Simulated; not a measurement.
# CH₉BSi: molecular dynamics (part 1 of 3)

- system: CH₉BSi
- method: RKS PBE0-D4/6-31G*

It belongs to a series of runs on one base structure; here: dynamics from the highest image of the converged band. Figures and captions count atoms from 1; the log counts them from 0 in places.

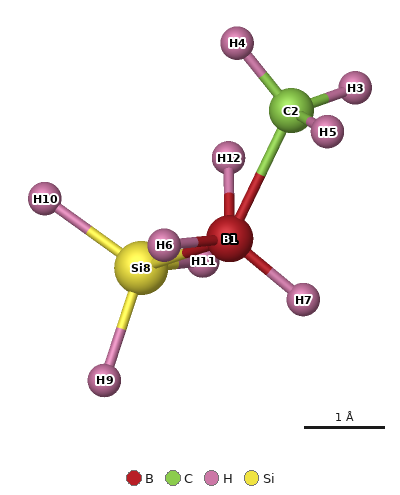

**Figure 1.** The structure as given in the input (ball-and-stick view, seen at a tilt; atoms are numbered from 1 in the order of the input).

### Input
```yaml
crystal:
  periodic: [false, false, false]
  atoms:
    - { symbol: B, position_ang: [-0.225234, -0.49903, 0.481119] }
    - { symbol: C, position_ang: [0.098347, 0.479796, 1.954016] }
    - { symbol: H, position_ang: [-0.655401, 0.443663, 2.744963] }
    - { symbol: H, position_ang: [1.098272, 0.387179, 2.385227] }
    - { symbol: H, position_ang: [0.024781, 1.444378, 1.45237] }
    - { symbol: H, position_ang: [0.72112, -0.291249, -0.224458] }
    - { symbol: H, position_ang: [-1.346919, -0.212709, 0.170937] }
    - { symbol: Si, position_ang: [-0.279857, -2.56134, 0.575073] }
    - { symbol: H, position_ang: [-0.560416, -2.979657, -0.82669] }
    - { symbol: H, position_ang: [1.001932, -3.199831, 1.00062] }
    - { symbol: H, position_ang: [-1.356119, -3.119035, 1.448146] }
    - { symbol: H, position_ang: [-0.018006, -0.886965, 1.650179] }
basis:
  gaussian: { orbitals: "6-31G*" }
hamiltonian:
  xc: pbe0
  dispersion: d4
md:
  timestep: 0.5
  n_steps: 200
  ensemble: nve
  temperature: 100.0
  initial_velocities: maxwell_boltzmann
  seed: 11980
```

Launched with:
```bash
dft run input.yaml --threads 1 --pin off --max-ram 2048MiB --backend cpu --events-out ev --progress --plain --runs-dir out
```

### What the program printed
```
Engine: dft, x86_64-unknown-linux-gnu
Functional definition: PBE0
  parameter a = 0.25
  parameter kappa = 0.804
  parameter beta = 0.06672455060314922
  exchange = (1 - a)*pbe_x(kappa = kappa, mu = beta*pi^2/3) + a*exact_x
  correlation = pbe_c(beta = beta)
808 factors; integrals over basis functions are off by at most 6.9e-4 eV
mean field evaluation 1: about -9726.6883 eV, gradient 3.2e1 eV
mean field evaluation 2: about -9726.3223 eV, gradient 3.4e1 eV
mean field evaluation 4: about -9729.3413 eV, gradient 1.1e0 eV
mean field evaluation 8: about -9729.3570 eV, gradient 6.6e-3 eV
mean field -9729.35701087 eV, -357.5472753545 hartree, gradient 5.0e-5 eV, S^2 0.000000; 0 other end points of the search recorded, 0 dependent functions left out
the calculation of the forces begins
reference -9729.35703448 eV, -357.5472762222 hartree; 17, 17 occupied and 50, 50 virtual orbitals, 808 factors
md step     0: t =     0.00 fs  T =   100.0 K  F+E_penalty+E_count = -9729.51685536 eV  E_kin = 0.129260 eV  conserved = -9729.38759536 eV  (22 SCF iters)
these checks for a lower state are left out or cut short: starts, cluster_reference, orbital_swaps, neighbouring_geometries, increment
808 factors; integrals over basis functions are off by at most 7.0e-4 eV
mean field evaluation 16: about -9729.3538 eV, gradient 7.9e-4 eV
mean field -9729.35375634 eV, -357.5471557526 hartree, gradient 2.3e-5 eV, S^2 0.000000; 0 other end points of the search recorded, 0 dependent functions left out
the calculation of the forces begins
reference -9729.35377995 eV, -357.5471566204 hartree; 17, 17 occupied and 50, 50 virtual orbitals, 808 factors
md step     1: t =     0.50 fs  T =    97.5 K  F+E_penalty+E_count = -9729.51358076 eV  E_kin = 0.126029 eV  conserved = -9729.38755184 eV  (21 SCF iters)
[... from here on the SCF iterations and repeated set-up lines of each step are left out, up to the last step ...]
md step     2: t =     1.00 fs  T =    90.5 K  F+E_penalty+E_count = -9729.50443012 eV  E_kin = 0.117003 eV  conserved = -9729.38742709 eV  (22 SCF iters)
md step     3: t =     1.50 fs  T =    80.5 K  F+E_penalty+E_count = -9729.49137064 eV  E_kin = 0.104117 eV  conserved = -9729.38725328 eV  (22 SCF iters)
md step     4: t =     2.00 fs  T =    69.7 K  F+E_penalty+E_count = -9729.47713574 eV  E_kin = 0.090058 eV  conserved = -9729.38707737 eV  (22 SCF iters)
md step     5: t =     2.50 fs  T =    60.0 K  F+E_penalty+E_count = -9729.46449122 eV  E_kin = 0.077545 eV  conserved = -9729.38694622 eV  (21 SCF iters)
md step     6: t =     3.00 fs  T =    53.1 K  F+E_penalty+E_count = -9729.45550300 eV  E_kin = 0.068612 eV  conserved = -9729.38689116 eV  (21 SCF iters)
md step     7: t =     3.50 fs  T =    49.6 K  F+E_penalty+E_count = -9729.45104790 eV  E_kin = 0.064130 eV  conserved = -9729.38691785 eV  (21 SCF iters)
md step     8: t =     4.00 fs  T =    49.3 K  F+E_penalty+E_count = -9729.45072025 eV  E_kin = 0.063713 eV  conserved = -9729.38700711 eV  (21 SCF iters)
md step     9: t =     4.50 fs  T =    51.1 K  F+E_penalty+E_count = -9729.45312346 eV  E_kin = 0.065998 eV  conserved = -9729.38712505 eV  (21 SCF iters)
md step    10: t =     5.00 fs  T =    53.5 K  F+E_penalty+E_count = -9729.45639510 eV  E_kin = 0.069159 eV  conserved = -9729.38723636 eV  (22 SCF iters)
md step    11: t =     5.50 fs  T =    55.3 K  F+E_penalty+E_count = -9729.45876323 eV  E_kin = 0.071449 eV  conserved = -9729.38731429 eV  (22 SCF iters)
md step    12: t =     6.00 fs  T =    55.4 K  F+E_penalty+E_count = -9729.45897475 eV  E_kin = 0.071630 eV  conserved = -9729.38734519 eV  (22 SCF iters)
md step    13: t =     6.50 fs  T =    53.5 K  F+E_penalty+E_count = -9729.45652179 eV  E_kin = 0.069194 eV  conserved = -9729.38732800 eV  (22 SCF iters)
md step    14: t =     7.00 fs  T =    49.8 K  F+E_penalty+E_count = -9729.45166635 eV  E_kin = 0.064395 eV  conserved = -9729.38727142 eV  (22 SCF iters)
md step    15: t =     7.50 fs  T =    45.0 K  F+E_penalty+E_count = -9729.44530246 eV  E_kin = 0.058111 eV  conserved = -9729.38719119 eV  (22 SCF iters)
md step    16: t =     8.00 fs  T =    39.9 K  F+E_penalty+E_count = -9729.43870369 eV  E_kin = 0.051597 eV  conserved = -9729.38710700 eV  (21 SCF iters)
md step    17: t =     8.50 fs  T =    35.7 K  F+E_penalty+E_count = -9729.43320814 eV  E_kin = 0.046169 eV  conserved = -9729.38703870 eV  (21 SCF iters)
md step    18: t =     9.00 fs  T =    33.2 K  F+E_penalty+E_count = -9729.42990274 eV  E_kin = 0.042901 eV  conserved = -9729.38700190 eV  (21 SCF iters)
md step    19: t =     9.50 fs  T =    32.8 K  F+E_penalty+E_count = -9729.42937882 eV  E_kin = 0.042375 eV  conserved = -9729.38700339 eV  (22 SCF iters)
md step    20: t =    10.00 fs  T =    34.5 K  F+E_penalty+E_count = -9729.43162790 eV  E_kin = 0.044589 eV  conserved = -9729.38703879 eV  (23 SCF iters)
md step    21: t =    10.50 fs  T =    37.9 K  F+E_penalty+E_count = -9729.43611094 eV  E_kin = 0.049017 eV  conserved = -9729.38709417 eV  (22 SCF iters)
md step    22: t =    11.00 fs  T =    42.4 K  F+E_penalty+E_count = -9729.44197426 eV  E_kin = 0.054823 eV  conserved = -9729.38715166 eV  (21 SCF iters)
md step    23: t =    11.50 fs  T =    47.3 K  F+E_penalty+E_count = -9729.44832508 eV  E_kin = 0.061128 eV  conserved = -9729.38719674 eV  (21 SCF iters)
md step    24: t =    12.00 fs  T =    52.0 K  F+E_penalty+E_count = -9729.45445627 eV  E_kin = 0.067233 eV  conserved = -9729.38722363 eV  (21 SCF iters)
md step    25: t =    12.50 fs  T =    56.2 K  F+E_penalty+E_count = -9729.45994189 eV  E_kin = 0.072708 eV  conserved = -9729.38723437 eV  (22 SCF iters)
md step    26: t =    13.00 fs  T =    59.9 K  F+E_penalty+E_count = -9729.46460555 eV  E_kin = 0.077370 eV  conserved = -9729.38723549 eV  (22 SCF iters)
md step    27: t =    13.50 fs  T =    62.8 K  F+E_penalty+E_count = -9729.46842802 eV  E_kin = 0.081197 eV  conserved = -9729.38723089 eV  (22 SCF iters)
md step    28: t =    14.00 fs  T =    65.2 K  F+E_penalty+E_count = -9729.47148722 eV  E_kin = 0.084268 eV  conserved = -9729.38721948 eV  (22 SCF iters)
md step    29: t =    14.50 fs  T =    67.1 K  F+E_penalty+E_count = -9729.47396945 eV  E_kin = 0.086772 eV  conserved = -9729.38719767 eV  (22 SCF iters)
md step    30: t =    15.00 fs  T =    68.9 K  F+E_penalty+E_count = -9729.47621818 eV  E_kin = 0.089054 eV  conserved = -9729.38716460 eV  (22 SCF iters)
md step    31: t =    15.50 fs  T =    70.9 K  F+E_penalty+E_count = -9729.47874602 eV  E_kin = 0.091621 eV  conserved = -9729.38712456 eV  (22 SCF iters)
md step    32: t =    16.00 fs  T =    73.6 K  F+E_penalty+E_count = -9729.48216578 eV  E_kin = 0.095079 eV  conserved = -9729.38708703 eV  (22 SCF iters)
md step    33: t =    16.50 fs  T =    77.4 K  F+E_penalty+E_count = -9729.48705109 eV  E_kin = 0.099989 eV  conserved = -9729.38706160 eV  (22 SCF iters)
md step    34: t =    17.00 fs  T =    82.6 K  F+E_penalty+E_count = -9729.49379209 eV  E_kin = 0.106738 eV  conserved = -9729.38705414 eV  (21 SCF iters)
md step    35: t =    17.50 fs  T =    89.3 K  F+E_penalty+E_count = -9729.50250918 eV  E_kin = 0.115445 eV  conserved = -9729.38706434 eV  (21 SCF iters)
md step    36: t =    18.00 fs  T =    97.5 K  F+E_penalty+E_count = -9729.51305900 eV  E_kin = 0.125973 eV  conserved = -9729.38708601 eV  (22 SCF iters)
md step    37: t =    18.50 fs  T =   106.8 K  F+E_penalty+E_count = -9729.52512585 eV  E_kin = 0.138015 eV  conserved = -9729.38711058 eV  (22 SCF iters)
md step    38: t =    19.00 fs  T =   117.0 K  F+E_penalty+E_count = -9729.53835808 eV  E_kin = 0.151229 eV  conserved = -9729.38712926 eV  (24 SCF iters)
md step    39: t =    19.50 fs  T =   127.9 K  F+E_penalty+E_count = -9729.55250535 eV  E_kin = 0.165369 eV  conserved = -9729.38713672 eV  (24 SCF iters)
md step    40: t =    20.00 fs  T =   139.5 K  F+E_penalty+E_count = -9729.56750823 eV  E_kin = 0.180376 eV  conserved = -9729.38713228 eV  (24 SCF iters)
md step    41: t =    20.50 fs  T =   151.9 K  F+E_penalty+E_count = -9729.58351279 eV  E_kin = 0.196392 eV  conserved = -9729.38712058 eV  (23 SCF iters)
md step    42: t =    21.00 fs  T =   165.3 K  F+E_penalty+E_count = -9729.60080159 eV  E_kin = 0.213691 eV  conserved = -9729.38711058 eV  (24 SCF iters)
md step    43: t =    21.50 fs  T =   179.9 K  F+E_penalty+E_count = -9729.61965799 eV  E_kin = 0.232544 eV  conserved = -9729.38711358 eV  (24 SCF iters)
md step    44: t =    22.00 fs  T =   195.8 K  F+E_penalty+E_count = -9729.64019791 eV  E_kin = 0.253058 eV  conserved = -9729.38713945 eV  (24 SCF iters)
md step    45: t =    22.50 fs  T =   212.8 K  F+E_penalty+E_count = -9729.66221441 eV  E_kin = 0.275019 eV  conserved = -9729.38719512 eV  (24 SCF iters, 3 dispersion substeps)
md step    46: t =    23.00 fs  T =   230.4 K  F+E_penalty+E_count = -9729.68507324 eV  E_kin = 0.297792 eV  conserved = -9729.38728146 eV  (24 SCF iters, 3 dispersion substeps)
md step    47: t =    23.50 fs  T =   247.8 K  F+E_penalty+E_count = -9729.70770119 eV  E_kin = 0.320310 eV  conserved = -9729.38739095 eV  (24 SCF iters, 3 dispersion substeps)
md step    48: t =    24.00 fs  T =   264.0 K  F+E_penalty+E_count = -9729.72870387 eV  E_kin = 0.341197 eV  conserved = -9729.38750659 eV  (24 SCF iters, 3 dispersion substeps)
md step    49: t =    24.50 fs  T =   277.8 K  F+E_penalty+E_count = -9729.74662896 eV  E_kin = 0.359025 eV  conserved = -9729.38760402 eV  (24 SCF iters, 3 dispersion substeps)
md step    50: t =    25.00 fs  T =   288.3 K  F+E_penalty+E_count = -9729.76034152 eV  E_kin = 0.372685 eV  conserved = -9729.38765623 eV  (24 SCF iters, 3 dispersion substeps)
md step    51: t =    25.50 fs  T =   295.4 K  F+E_penalty+E_count = -9729.76942252 eV  E_kin = 0.381780 eV  conserved = -9729.38764285 eV  (24 SCF iters, 3 dispersion substeps)
md step    52: t =    26.00 fs  T =   299.3 K  F+E_penalty+E_count = -9729.77445623 eV  E_kin = 0.386896 eV  conserved = -9729.38756003 eV  (24 SCF iters, 3 dispersion substeps)
md step    53: t =    26.50 fs  T =   301.4 K  F+E_penalty+E_count = -9729.77707123 eV  E_kin = 0.389647 eV  conserved = -9729.38742426 eV  (24 SCF iters, 3 dispersion substeps)
md step    54: t =    27.00 fs  T =   303.6 K  F+E_penalty+E_count = -9729.77966185 eV  E_kin = 0.392389 eV  conserved = -9729.38727286 eV  (24 SCF iters, 3 dispersion substeps)
md step    55: t =    27.50 fs  T =   307.6 K  F+E_penalty+E_count = -9729.78479940 eV  E_kin = 0.397643 eV  conserved = -9729.38715608 eV  (24 SCF iters, 3 dispersion substeps)
md step    56: t =    28.00 fs  T =   315.1 K  F+E_penalty+E_count = -9729.79445634 eV  E_kin = 0.407334 eV  conserved = -9729.38712212 eV  (24 SCF iters, 3 dispersion substeps)
md step    57: t =    28.50 fs  T =   326.5 K  F+E_penalty+E_count = -9729.80926914 eV  E_kin = 0.422068 eV  conserved = -9729.38720097 eV  (24 SCF iters, 3 dispersion substeps)
md step    58: t =    29.00 fs  T =   341.0 K  F+E_penalty+E_count = -9729.82810186 eV  E_kin = 0.440714 eV  conserved = -9729.38738810 eV  (24 SCF iters, 3 dispersion substeps)
md step    59: t =    29.50 fs  T =   356.2 K  F+E_penalty+E_count = -9729.84812492 eV  E_kin = 0.460481 eV  conserved = -9729.38764379 eV  (24 SCF iters, 3 dispersion substeps)
md step    60: t =    30.00 fs  T =   369.4 K  F+E_penalty+E_count = -9729.86543477 eV  E_kin = 0.477531 eV  conserved = -9729.38790367 eV  (24 SCF iters, 3 dispersion substeps)
md step    61: t =    30.50 fs  T =   377.5 K  F+E_penalty+E_count = -9729.87604179 eV  E_kin = 0.487941 eV  conserved = -9729.38810062 eV  (23 SCF iters, 3 dispersion substeps)
md step    62: t =    31.00 fs  T =   378.1 K  F+E_penalty+E_count = -9729.87690658 eV  E_kin = 0.488721 eV  conserved = -9729.38818545 eV  (23 SCF iters, 3 dispersion substeps)
md step    63: t =    31.50 fs  T =   370.2 K  F+E_penalty+E_count = -9729.86670994 eV  E_kin = 0.478571 eV  conserved = -9729.38813906 eV  (24 SCF iters, 3 dispersion substeps)
md step    64: t =    32.00 fs  T =   354.5 K  F+E_penalty+E_count = -9729.84616247 eV  E_kin = 0.458188 eV  conserved = -9729.38797432 eV  (23 SCF iters, 3 dispersion substeps)
md step    65: t =    32.50 fs  T =   332.7 K  F+E_penalty+E_count = -9729.81782014 eV  E_kin = 0.430091 eV  conserved = -9729.38772925 eV  (24 SCF iters, 3 dispersion substeps)
md step    66: t =    33.00 fs  T =   307.9 K  F+E_penalty+E_count = -9729.78550515 eV  E_kin = 0.398050 eV  conserved = -9729.38745510 eV  (24 SCF iters, 3 dispersion substeps)
md step    67: t =    33.50 fs  T =   283.4 K  F+E_penalty+E_count = -9729.75350761 eV  E_kin = 0.366304 eV  conserved = -9729.38720368 eV  (22 SCF iters, 3 dispersion substeps)
md step    68: t =    34.00 fs  T =   262.1 K  F+E_penalty+E_count = -9729.72576684 eV  E_kin = 0.338750 eV  conserved = -9729.38701700 eV  (22 SCF iters, 3 dispersion substeps)
md step    69: t =    34.50 fs  T =   246.2 K  F+E_penalty+E_count = -9729.70521117 eV  E_kin = 0.318294 eV  conserved = -9729.38691716 eV  (22 SCF iters, 3 dispersion substeps)
md step    70: t =    35.00 fs  T =   237.1 K  F+E_penalty+E_count = -9729.69339423 eV  E_kin = 0.306489 eV  conserved = -9729.38690504 eV  (22 SCF iters, 3 dispersion substeps)
md step    71: t =    35.50 fs  T =   234.8 K  F+E_penalty+E_count = -9729.69047101 eV  E_kin = 0.303508 eV  conserved = -9729.38696301 eV  (22 SCF iters, 3 dispersion substeps)
md step    72: t =    36.00 fs  T =   238.6 K  F+E_penalty+E_count = -9729.69547024 eV  E_kin = 0.308408 eV  conserved = -9729.38706246 eV  (22 SCF iters, 3 dispersion substeps)
md step    73: t =    36.50 fs  T =   247.2 K  F+E_penalty+E_count = -9729.70674373 eV  E_kin = 0.319571 eV  conserved = -9729.38717275 eV  (21 SCF iters, 3 dispersion substeps)
md step    74: t =    37.00 fs  T =   259.3 K  F+E_penalty+E_count = -9729.72245099 eV  E_kin = 0.335182 eV  conserved = -9729.38726908 eV  (22 SCF iters, 3 dispersion substeps)
md step    75: t =    37.50 fs  T =   273.6 K  F+E_penalty+E_count = -9729.74096071 eV  E_kin = 0.353625 eV  conserved = -9729.38733608 eV  (22 SCF iters, 3 dispersion substeps)
md step    76: t =    38.00 fs  T =   289.1 K  F+E_penalty+E_count = -9729.76110166 eV  E_kin = 0.373732 eV  conserved = -9729.38736934 eV  (23 SCF iters, 3 dispersion substeps)
md step    77: t =    38.50 fs  T =   305.5 K  F+E_penalty+E_count = -9729.78223744 eV  E_kin = 0.394862 eV  conserved = -9729.38737503 eV  (24 SCF iters, 3 dispersion substeps)
md step    78: t =    39.00 fs  T =   322.5 K  F+E_penalty+E_count = -9729.80417176 eV  E_kin = 0.416803 eV  conserved = -9729.38736833 eV  (24 SCF iters, 3 dispersion substeps)
md step    79: t =    39.50 fs  T =   340.0 K  F+E_penalty+E_count = -9729.82691472 eV  E_kin = 0.439546 eV  conserved = -9729.38736850 eV  (24 SCF iters, 3 dispersion substeps)
md step    80: t =    40.00 fs  T =   358.2 K  F+E_penalty+E_count = -9729.85038014 eV  E_kin = 0.462986 eV  conserved = -9729.38739368 eV  (24 SCF iters, 3 dispersion substeps)
md step    81: t =    40.50 fs  T =   376.5 K  F+E_penalty+E_count = -9729.87411226 eV  E_kin = 0.486659 eV  conserved = -9729.38745318 eV  (24 SCF iters, 3 dispersion substeps)
md step    82: t =    41.00 fs  T =   394.3 K  F+E_penalty+E_count = -9729.89715639 eV  E_kin = 0.509616 eV  conserved = -9729.38754020 eV  (23 SCF iters, 3 dispersion substeps)
md step    83: t =    41.50 fs  T =   410.4 K  F+E_penalty+E_count = -9729.91816013 eV  E_kin = 0.530526 eV  conserved = -9729.38763387 eV  (24 SCF iters, 3 dispersion substeps)
md step    84: t =    42.00 fs  T =   423.9 K  F+E_penalty+E_count = -9729.93569545 eV  E_kin = 0.547991 eV  conserved = -9729.38770465 eV  (23 SCF iters, 3 dispersion substeps)
md step    85: t =    42.50 fs  T =   434.0 K  F+E_penalty+E_count = -9729.94870207 eV  E_kin = 0.560975 eV  conserved = -9729.38772687 eV  (24 SCF iters, 3 dispersion substeps)
md step    86: t =    43.00 fs  T =   440.3 K  F+E_penalty+E_count = -9729.95687197 eV  E_kin = 0.569181 eV  conserved = -9729.38769084 eV  (24 SCF iters, 3 dispersion substeps)
md step    87: t =    43.50 fs  T =   443.4 K  F+E_penalty+E_count = -9729.96079633 eV  E_kin = 0.573189 eV  conserved = -9729.38760768 eV  (24 SCF iters, 3 dispersion substeps)
md step    88: t =    44.00 fs  T =   444.3 K  F+E_penalty+E_count = -9729.96178975 eV  E_kin = 0.574283 eV  conserved = -9729.38750639 eV  (23 SCF iters, 3 dispersion substeps)
md step    89: t =    44.50 fs  T =   444.1 K  F+E_penalty+E_count = -9729.96144462 eV  E_kin = 0.574023 eV  conserved = -9729.38742203 eV  (24 SCF iters, 3 dispersion substeps)
md step    90: t =    45.00 fs  T =   443.8 K  F+E_penalty+E_count = -9729.96109800 eV  E_kin = 0.573718 eV  conserved = -9729.38737990 eV  (23 SCF iters, 3 dispersion substeps)
md step    91: t =    45.50 fs  T =   444.1 K  F+E_penalty+E_count = -9729.96143908 eV  E_kin = 0.574053 eV  conserved = -9729.38738628 eV  (24 SCF iters, 3 dispersion substeps)
```

Run time: the PBE0-D4/6-31G* dynamics run behind this (12 atoms in its input) took 6.8 min (wall time) on one thread of AMD EPYC 7B13 (Zen 3), with a peak memory of 0.15 GiB. The host was shared, and the program was a development build.
